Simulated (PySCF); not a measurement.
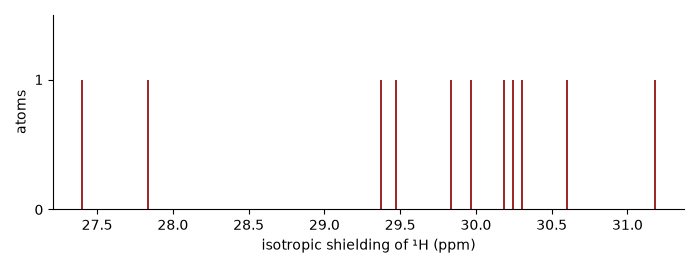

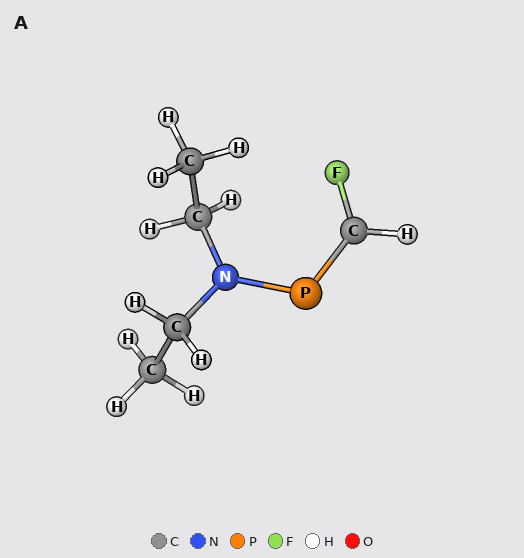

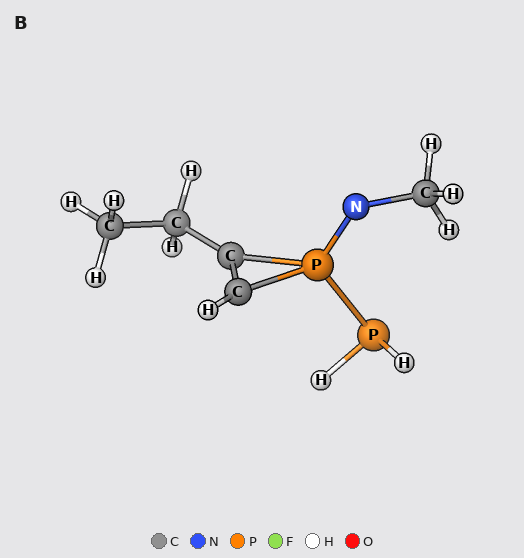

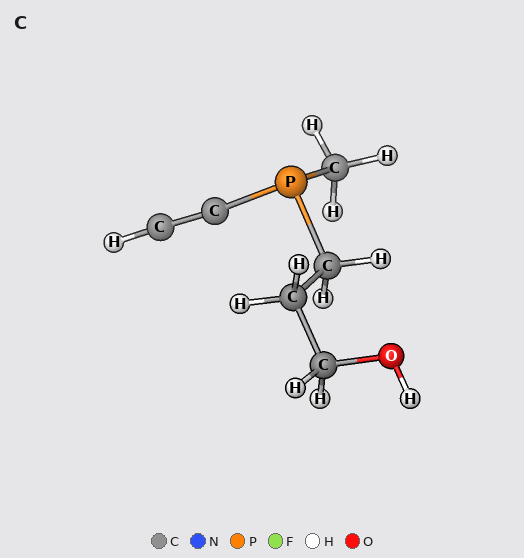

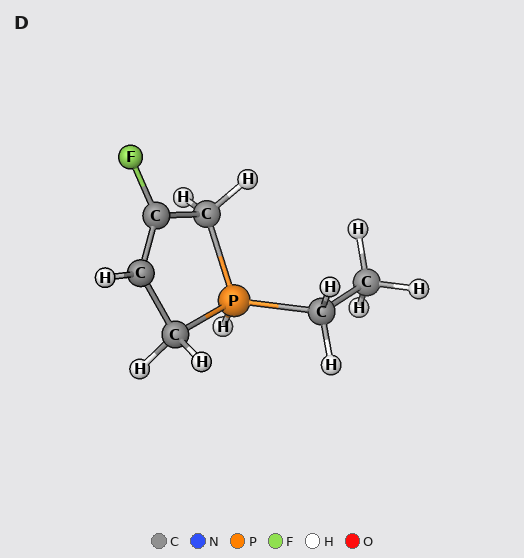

The sticks are computed shieldings of one of the molecules, for one fixed geometry (GFN2-xTB) with near-equal lines merged to their mean. Low shielding means a high chemical shift. Method: GIAO PBE0/pcSseg-1 NMR shielding, non-relativistic, gas phase (PySCF 2.14.0).

Match the spectrum to a structure.

Answer. C, `C#CP(C)CCCO`. Its 11 H atoms give lines at 27.40, 27.84, 29.37, 29.47, 29.84, 29.97, 30.18, 30.24, 30.31, 30.60, 31.18 ppm.

The geometry is semi-empirical. Around P such bond lengths and angles can be off by a tenth of an ångström or more and by several degrees, and values that hang on the shape move with them.

Time and hardware: 4 timed runs behind this (PBE0/pcSseg-1 NMR shielding; inputs of 19 atoms) took 82 s to 2.1 min of wall time each, on one thread (processor not recorded).
